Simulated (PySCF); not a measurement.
**C6H6NS+: a tour of settings**

Which settings matter for C6H6NS+ (`[H]/N=C/c1ccc[s+]c1`)?

The runs use PySCF 2.14.0, with density-fitted response routines of our own; the level of theory stands in each step. All values are computed, except where a source is named. Atoms are numbered from 0 throughout.

## 1. Starting geometry

14 atoms, charge 1, multiplicity 1; geometry from: GFN2-xTB.

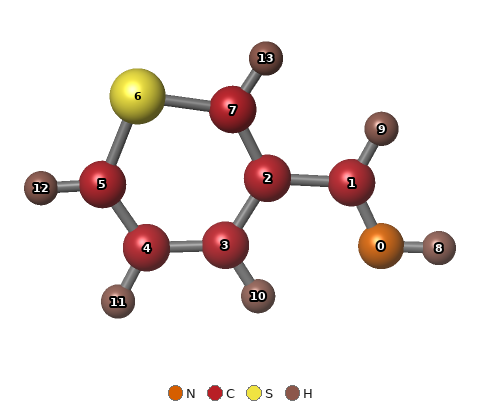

The starting geometry (nitrogen orange, carbon red, sulfur yellow, hydrogen brown), atoms numbered; sticks join atoms by distance.

## 2. Shielding tensors: PBE0/pcSseg-1

What the job is given:

```
{"job": {"kind": "nmr", "xc": "PBE0", "basis": "pcSseg-1"}, "charge": 1, "multiplicity": 1}
N     -2.491399    -0.971147     0.005832
C     -1.971277     0.161256     0.141354
C     -0.497099     0.263799     0.066880
C      0.241696    -0.908117    -0.150933
C      1.626481    -0.928397    -0.236802
C      2.399249     0.203498    -0.115810
S      1.782039     1.754264     0.149615
C      0.113918     1.492864     0.211031
H     -3.503971    -1.023805     0.059950
H     -2.498017     1.105325     0.313618
H     -0.332021    -1.820347    -0.251042
H      2.125711    -1.872771    -0.406426
H      3.476446     0.156468    -0.186852
H     -0.472434     2.386638     0.377419
```

Method: GIAO PBE0/pcSseg-1 NMR shielding, non-relativistic, gas phase.

Command:

```console
OMP_NUM_THREADS=1 python probes_run.py task.json out
```

The driver reads the jobs from task.json and runs them one after another.

The program printed:

```text
coarse grid: 12928 points
cycle   1  E = -684.2617471443  dE =  1.749e+00  |g| = 4.255e-01  |ddm| = 3.920e+00
cycle   2  E = -684.1422683169  dE =  1.195e-01  |g| = 8.085e-01  |ddm| = 1.804e+00
cycle   3  E = -684.3125918659  dE = -1.703e-01  |g| = 7.517e-02  |ddm| = 1.185e+00
cycle   4  E = -684.3132113128  dE = -6.194e-04  |g| = 5.445e-02  |ddm| = 1.194e-01
cycle   5  E = -684.3139368417  dE = -7.255e-04  |g| = 1.759e-02  |ddm| = 6.620e-02
cycle   6  E = -684.3140195316  dE = -8.269e-05  |g| = 4.458e-03  |ddm| = 1.976e-02
cycle   7  E = -684.3140245309  dE = -4.999e-06  |g| = 1.232e-03  |ddm| = 5.268e-03
final grid: 122224 points
cycle   8  E = -684.3620243195  dE = -2.770e-05  |g| = 9.832e-03  |ddm| = 4.553e-02
cycle   9  E = -684.3619967711  dE =  2.755e-05  |g| = 1.406e-02  |ddm| = 2.525e-02
cycle  10  E = -684.3620480409  dE = -5.127e-05  |g| = 1.663e-03  |ddm| = 1.673e-02
cycle  11  E = -684.3620488079  dE = -7.670e-07  |g| = 5.493e-04  |ddm| = 2.335e-03
cycle  12  E = -684.3620488829  dE = -7.491e-08  |g| = 1.312e-04  |ddm| = 6.456e-04
cycle  13  E = -684.3620488861  dE = -3.252e-09  |g| = 5.867e-05  |ddm| = 1.798e-04
cycle  14  E = -684.3620488868  dE = -7.308e-10  |g| = 2.428e-05  |ddm| = 7.458e-05
converged SCF energy = -684.3620488868

GIAO shielding tensors (ppm)
atom      isotropic    diamagn.    paramagn.     s11        s22        s33       span
  0 N     -138.237     322.224    -460.461   -559.355   -111.860    256.505    815.861
  1 C       21.545     244.241    -222.696    -94.170     42.795    116.011    210.181
  2 C       35.731     260.491    -224.760    -68.309      0.517    174.983    243.292
  3 C       28.022     251.152    -223.131    -77.248    -33.934    195.247    272.495
  4 C       42.759     253.006    -210.247    -68.508     10.866    185.920    254.428
  5 C       17.798     262.902    -245.105   -112.117     -6.830    172.341    284.458
  6 S      144.482    1054.984    -910.503   -129.605    -17.188    580.238    709.843
  7 C       20.988     258.751    -237.763    -96.670     -8.381    168.016    264.687
  8 H       17.627      26.827      -9.200      6.458     22.360     24.063     17.605
  9 H       22.609      28.411      -5.802     19.492     22.011     26.323      6.831
 10 H       20.894      31.037     -10.143     15.889     21.081     25.712      9.823
 11 H       22.276      28.413      -6.137     18.134     22.805     25.890      7.756
 12 H       21.773      27.310      -5.536     18.467     20.576     26.276      7.810
 13 H       22.018      30.347      -8.329     18.727     20.787     26.540      7.813
```

It took 23 s on 1 thread of Arm Neoverse V1, shared host; peak memory 0.82 GiB.

Shifts follow as δ = σ(reference) − σ, with reference shieldings (ppm) from runs at the same level and on the same kind of geometry: 1H TMS 31.72, 13C TMS 186.9, 15N NH3 267.7, 33S CS2 504. The references are single molecules in the gas phase, so shifts against H2O, NH3, PH3, H3PO4 or CFCl3 are not on the usual liquid scales and can be off by tens of ppm.

| atoms | environment | σ (ppm) | δ (ppm) |
| --- | --- | --- | --- |
| C5 | aromatic CH next to the ring sulfur | 17.8 | 169.1 |
| C7 | aromatic CH next to the ring sulfur | 21.0 | 165.9 |
| C1 | C=N carbon | 21.5 | 165.4 |
| C3 | aromatic CH | 28.0 | 158.9 |
| C2 | substituted aromatic carbon | 35.7 | 151.2 |
| C4 | aromatic CH | 42.8 | 144.2 |
| H8 | hydrogen on an imine nitrogen | 17.63 | 14.09 |
| H10 | hydrogen on an aromatic CH | 20.89 | 10.82 |
| H12 | hydrogen on an aromatic CH next to the ring sulfur | 21.77 | 9.94 |
| H13 | hydrogen on an aromatic CH next to the ring sulfur | 22.02 | 9.70 |
| H11 | hydrogen on an aromatic CH | 22.28 | 9.44 |
| H9 | hydrogen on a C=N carbon | 22.61 | 9.11 |
| N0 | imine nitrogen | -138.2 | 406.0 |
| S6 | aromatic ring sulfur | 144 | 359 |

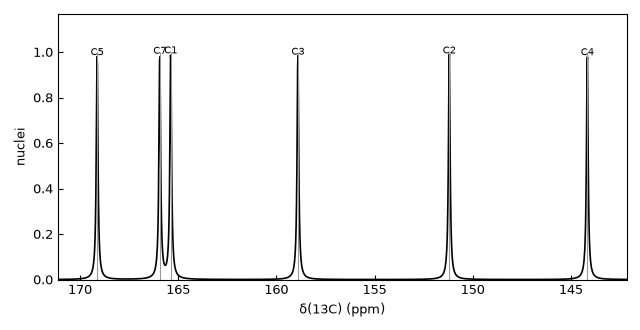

13C lines at the computed shifts, without couplings. Lines are broadened to a width of 0.10 ppm (Lorentzian).

Charges from the same density, by scheme (e):

| atoms | Mulliken | IAO | Hirshfeld | ESP fit |
| --- | --- | --- | --- | --- |
| N0 | -0.31 | -0.38 | -0.15 | -0.58 |
| C1 | 0.25 | 0.04 | 0.07 | 0.29 |
| C2 | -0.27 | 0.02 | 0.03 | -0.11 |
| C3 | 0.09 | -0.03 | 0.05 | 0.32 |
| C4 | 0.05 | -0.11 | 0.01 | -0.29 |
| C5 | -0.24 | -0.23 | 0.02 | -0.03 |
| S6 | 0.57 | 0.62 | 0.34 | 0.29 |
| C7 | -0.21 | -0.25 | 0.01 | -0.12 |

Hirshfeld charges:

N0 -0.15; C1 0.07; C2 0.03; C3 0.05; C4 0.01; C5 0.02; S6 0.34; C7 0.01; H8 0.15; H9 0.07; H10 0.08; H11 0.10; H12 0.10; H13 0.10

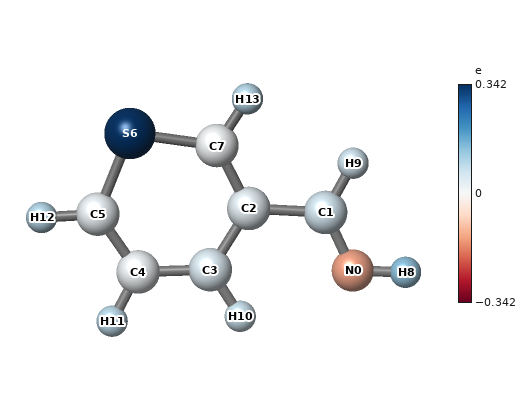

Hirshfeld charges, as colours on the atoms.

Mayer bond orders: N0–C1 2.01, C1–C2 0.99, C2–C3 1.34, C3–C4 1.40, C4–C5 1.44, C5–S6 1.30, S6–C7 1.31, C7–C2 1.40.

Ring of atoms C2, C3, C4, C5, S6, C7: NICS(0) -7.0, NICS(1) -10.5, NICS(1)zz -24.7 ppm (means of both faces).

## 3. Ultraviolet spectrum: PBE0/def2-SVPD

Settings changed since step 2:

```diff
@@ -1,2 +1,2 @@
-{"job": {"kind": "nmr", "xc": "PBE0", "basis": "pcSseg-1"}, "charge": 1, "multiplicity": 1}
+{"job": {"kind": "uv", "xc": "PBE0", "basis": "def2-SVPD", "nstates": 6, "ntriplets": 2}, "charge": 1, "multiplicity": 1}
 N     -2.491399    -0.971147     0.005832
```

Method: TDDFT PBE0/def2-SVPD, vertical, gas phase, core orbitals frozen in the response.

The program printed:

```text
coarse grid: 12928 points
cycle   1  E = -683.9793607300  dE =  1.675e+00  |g| = 4.118e-01  |ddm| = 9.492e+00
cycle   2  E = -683.8595424840  dE =  1.198e-01  |g| = 7.951e-01  |ddm| = 3.167e+00
cycle   3  E = -684.0295785680  dE = -1.700e-01  |g| = 7.037e-02  |ddm| = 2.165e+00
cycle   4  E = -684.0300800454  dE = -5.015e-04  |g| = 5.370e-02  |ddm| = 3.313e-01
cycle   5  E = -684.0308087040  dE = -7.287e-04  |g| = 1.748e-02  |ddm| = 1.472e-01
cycle   6  E = -684.0308935338  dE = -8.483e-05  |g| = 4.204e-03  |ddm| = 5.037e-02
cycle   7  E = -684.0308980554  dE = -4.522e-06  |g| = 1.193e-03  |ddm| = 1.173e-02
final grid: 122224 points
cycle   8  E = -684.1054858423  dE = -2.909e-05  |g| = 9.590e-03  |ddm| = 2.269e-01
cycle   9  E = -684.1054562786  dE =  2.956e-05  |g| = 1.391e-02  |ddm| = 6.374e-02
cycle  10  E = -684.1055098241  dE = -5.355e-05  |g| = 1.635e-03  |ddm| = 4.142e-02
cycle  11  E = -684.1055105888  dE = -7.647e-07  |g| = 5.291e-04  |ddm| = 5.120e-03
cycle  12  E = -684.1055106599  dE = -7.118e-08  |g| = 1.257e-04  |ddm| = 1.493e-03
cycle  13  E = -684.1055106631  dE = -3.135e-09  |g| = 6.110e-05  |ddm| = 4.138e-04
cycle  14  E = -684.1055106639  dE = -8.467e-10  |g| = 2.355e-05  |ddm| = 1.847e-04
converged SCF energy = -684.1055106639

Static polarisability (au): isotropic 87.919, principal 48.562 91.974 123.221

Singlet excitations
state   eV       nm        f      main configurations
  1   3.1287    396.3   0.00010   H->L 0.98
  2   3.8784    319.7   0.00052   H->L+1 0.95
  3   4.2963    288.6   0.03845   H-1->L 0.94
  4   5.1176    242.3   0.00159   H-2->L 0.62, H-1->L+1 0.31
  5   5.8385    212.4   0.00522   H-4->L 0.98
  6   5.8768    211.0   0.39231   H-1->L+1 0.52, H-3->L 0.25, H-2->L 0.17

Triplet excitations (Tamm-Dancoff, eV): 2.9439 3.1230
```

Run time: 29 s. Hardware: 1 thread of Arm Neoverse V1, shared host; peak memory 0.96 GiB.

The orbitals next to the gap, with their largest atomic shares:

| orbital | eV | atoms |
| --- | --- | --- |
| HOMO−3 | -14.96 | C1 22 %, N0 20 %, S6 15 % |
| HOMO−2 | -13.85 | C4 27 %, S6 19 %, C3 18 % |
| HOMO−1 | -12.97 | N0 27 %, C1 15 %, C2 14 % |
| HOMO | -12.09 | N0 62 %, C1 15 %, H8 7 % |
| LUMO | -7.90 | S6 24 %, C3 22 %, C5 20 % |
| LUMO+1 | -6.77 | C7 21 %, C2 18 %, C4 14 % |
| LUMO+2 | -4.41 | C1 27 %, N0 21 %, C4 16 % |

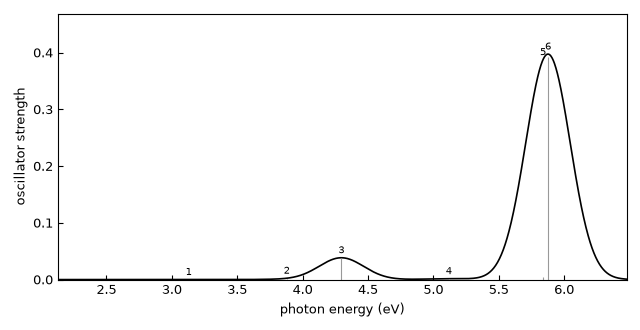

Absorption spectrum from the 6 singlet states computed; above the last one it falls off for lack of states. Lines are broadened to a width of 0.40 eV (Gaussian).

Further results of this job:

| property | computed |
| --- | --- |
| polarisability (Å³) | 13.03 |
| HOMO–LUMO gap (eV) | 4.19 |
| −ε(HOMO) (eV) | 12.09 |

## 4. J couplings: KT2/6-31G*

Settings changed since step 3:

```diff
@@ -1,4 +1,4 @@
-{"job": {"kind": "uv", "xc": "PBE0", "basis": "def2-SVPD", "nstates": 6, "ntriplets": 2}, "charge": 1, "multiplicity": 1}
+{"job": {"kind": "j", "xc": "KT2", "basis": "6-31G*", "scf": {"max_cycle": 59}}, "charge": 1, "multiplicity": 1}
 N     -2.491399    -0.971147     0.005832
-C     -1.971277     0.161256     0.141354
+C     -2.075301    -0.065225     0.114250
 C     -0.497099     0.263799     0.066880
```

Level: KT2/6-31G* indirect spin-spin coupling, non-relativistic, gas phase.

The program printed:

```text
final grid: 122224 points
cycle   1  E = -692.8126972572  dE =  1.957e+00  |g| = 6.119e-01  |ddm| = 4.288e+00
cycle   2  E = -691.2121256039  dE =  1.601e+00  |g| = 1.891e+00  |ddm| = 2.990e+00
cycle   3  E = -692.8352538723  dE = -1.623e+00  |g| = 4.553e-01  |ddm| = 2.890e+00
cycle   4  E = -692.8945286456  dE = -5.927e-02  |g| = 1.799e-01  |ddm| = 7.092e-01
cycle   5  E = -692.8974334119  dE = -2.905e-03  |g| = 1.596e-01  |ddm| = 4.604e-01
cycle   6  E = -692.9041544142  dE = -6.721e-03  |g| = 7.400e-02  |ddm| = 2.596e-01
cycle   7  E = -692.9058605975  dE = -1.706e-03  |g| = 1.680e-02  |ddm| = 1.078e-01
cycle   8  E = -692.9059402764  dE = -7.968e-05  |g| = 6.748e-03  |ddm| = 3.071e-02
cycle   9  E = -692.9059519283  dE = -1.165e-05  |g| = 2.640e-03  |ddm| = 1.010e-02
cycle  10  E = -692.9059540459  dE = -2.118e-06  |g| = 3.145e-04  |ddm| = 4.023e-03
cycle  11  E = -692.9059540788  dE = -3.297e-08  |g| = 1.280e-04  |ddm| = 9.670e-04
cycle  12  E = -692.9059540802  dE = -1.333e-09  |g| = 1.013e-04  |ddm| = 2.758e-04
cycle  13  E = -692.9059540834  dE = -3.176e-09  |g| = 7.143e-06  |ddm| = 1.439e-04
cycle  14  E = -692.9059540834  dE = -1.819e-12  |g| = 9.002e-06  |ddm| = 1.399e-05
converged SCF energy = -692.9059540834

Indirect spin-spin couplings (Hz)
  i      j    bonds     total        FC       PSO       DSO        SD
  0 N    1 C    1    -17.723   -21.266     4.762    -0.045    -1.175
  0 N    2 C    2    -17.848   -17.256    -0.486     0.022    -0.127
  0 N    3 C    3     -1.218    -0.904    -0.165    -0.012    -0.138
  0 N    4 C    4      0.342     0.247     0.041     0.019     0.035
  0 N    5 C    5     -0.793    -0.695    -0.054     0.022    -0.066
  0 N    6 S    4     -0.254    -0.215    -0.043     0.008    -0.004
  0 N    7 C    3     -2.062    -2.149     0.148     0.038    -0.098
  0 N    8 H    1    -71.006   -69.412    -1.213    -0.475     0.094
  0 N    9 H    2      5.751     4.949     0.373     0.394     0.035
  0 N   10 H    4      0.576     0.653     0.117    -0.203     0.009
  0 N   13 H    4     -0.376    -0.456    -0.085     0.144     0.021
  1 C    2 C    1     42.306    42.504    -0.533     0.335         -
  1 C    3 C    2     -0.381    -0.536     0.097     0.058         -
  1 C    4 C    3      2.005     1.950     0.097    -0.042         -
  1 C    5 C    4     -0.794    -0.771     0.013    -0.036         -
  1 C    6 S    3      0.117     0.190    -0.064    -0.009         -
  1 C    7 C    2      4.923     5.065    -0.197     0.056         -
  1 C    8 H    2     -2.283    -0.493    -0.434    -1.356         -
  1 C    9 H    1    153.165   152.390    -0.510     1.286         -
  1 C   10 H    3      3.599     3.635    -0.173     0.136         -
  1 C   12 H    5      0.624     0.737     0.139    -0.252         -
  1 C   13 H    3      3.801     3.823    -0.263     0.241         -
  2 C    3 C    1     55.583    60.870    -5.564     0.277         -
  2 C    4 C    2     -1.255    -1.964     0.702     0.007         -
  2 C    5 C    3      4.024     3.840     0.163     0.021         -
  2 C    6 S    2     -2.107    -1.933    -0.171    -0.004         -
  2 C    7 C    1     65.384    70.535    -5.439     0.288         -
  2 C    8 H    3     37.312    37.597     0.326    -0.611         -
  2 C    9 H    2     43.757    43.744    -0.263     0.276         -
  2 C   10 H    2      0.514     1.835    -1.209    -0.112         -
  2 C   11 H    3      4.190     4.277     0.336    -0.422         -
  2 C   12 H    4     -1.953    -1.748     0.180    -0.385         -
  2 C   13 H    2     -2.483    -1.318    -0.983    -0.181         -
  3 C    4 C    1     62.785    67.996    -5.453     0.242         -
  3 C    5 C    2     -1.544    -2.332     0.786     0.001         -
  3 C    6 S    3      2.668     2.319     0.353    -0.004         -
  3 C    7 C    2     -1.048    -1.659     0.599     0.013         -
  3 C    8 H    4     -2.004    -1.906     0.338    -0.435         -
  3 C    9 H    3     -0.577    -0.530     0.265    -0.312         -
  3 C   10 H    1    173.964   173.823    -0.866     1.007         -
  3 C   11 H    2     -1.497    -0.342    -0.879    -0.275         -
  3 C   12 H    3      5.130     5.339     0.252    -0.460         -
  3 C   13 H    3      4.869     4.957     0.361    -0.448         -
  4 C    5 C    1     62.159    67.537    -5.626     0.248         -
  4 C    6 S    2     -1.722    -1.361    -0.353    -0.008         -
  4 C    7 C    3      7.054     6.747     0.295     0.013         -
  4 C    9 H    4      1.104     1.210     0.160    -0.266         -
  4 C   10 H    2      1.002     2.063    -0.795    -0.266         -
  4 C   11 H    1    172.724   172.082    -0.268     0.910         -
  4 C   12 H    2     -2.102    -0.986    -0.804    -0.311         -
  4 C   13 H    4     -1.694    -1.535     0.257    -0.416         -
  5 C    6 S    1    -15.122    -7.779    -7.386     0.044         -
  5 C    7 C    2     -3.174    -1.908    -1.261    -0.005         -
  5 C    8 H    6      0.498     0.610     0.168    -0.279         -
  5 C    9 H    5      1.282     1.402     0.097    -0.217         -
  5 C   10 H    3      6.809     6.935     0.303    -0.429         -
  5 C   11 H    2      6.362     7.387    -0.760    -0.266         -
  5 C   12 H    1    189.694   189.207    -0.484     0.971         -
  5 C   13 H    3      4.132     4.776    -0.104    -0.540         -
  6 S    7 C    1    -15.516    -8.498    -7.063     0.045         -
  6 S    8 H    5      0.271     0.337     0.018    -0.084         -
  6 S   10 H    4     -0.459    -0.496     0.151    -0.115         -
  6 S   11 H    3      1.493     1.746    -0.121    -0.132         -
  6 S   12 H    2      9.527    11.041    -1.445    -0.069         -
  6 S   13 H    2      9.243    10.738    -1.433    -0.062         -
  7 C    8 H    4      1.011     1.174     0.181    -0.345         -
  7 C    9 H    3     -2.035    -2.049    -0.273     0.287         -
  7 C   10 H    3      4.947     5.004     0.369    -0.426         -
  7 C   11 H    4     -1.617    -1.458     0.230    -0.390         -
  7 C   12 H    3      5.641     6.293    -0.111    -0.541         -
  7 C   13 H    1    184.419   183.820    -0.440     1.039         -
  8 H    9 H    3     42.080    43.048     0.100    -1.069         -
  8 H   10 H    5      0.271     0.701     1.099    -1.529         -
  8 H   11 H    6     -0.411    -0.025     0.701    -1.088         -
  8 H   12 H    7     -0.348     0.102     0.644    -1.094         -
  8 H   13 H    5      0.554     0.945     0.599    -0.990         -
  9 H   10 H    4      1.389     1.904     0.998    -1.514         -
  9 H   11 H    5      0.816     1.267     0.740    -1.191         -
  9 H   12 H    6     -0.511    -0.018     0.596    -1.089         -
  9 H   13 H    4      3.064     2.202    -1.131     1.993         -
 10 H   11 H    3      8.280     8.521    -0.091    -0.150         -
 10 H   12 H    4      0.380     1.094     0.972    -1.686         -
 10 H   13 H    4      0.508     1.237     1.053    -1.782         -
 11 H   12 H    3      8.580     8.840    -0.015    -0.245         -
 11 H   13 H    5      0.569     1.373     1.003    -1.807         -
 12 H   13 H    4      2.950     4.156     0.934    -2.140         -
```

It took 24 s on 1 thread of Arm Neoverse V1, shared host; peak memory 0.6 GiB.

The run ended normally, but its values are not to be used for the molecule: one atom of the first bond was moved so that the bond is 0.8 times as long. Its HOMO lies at -10.19 eV, against -12.13 eV in step 2 (PBE0/pcSseg-1), a different level, so the two don't compare directly.

(Continued in part 2 of 2.)
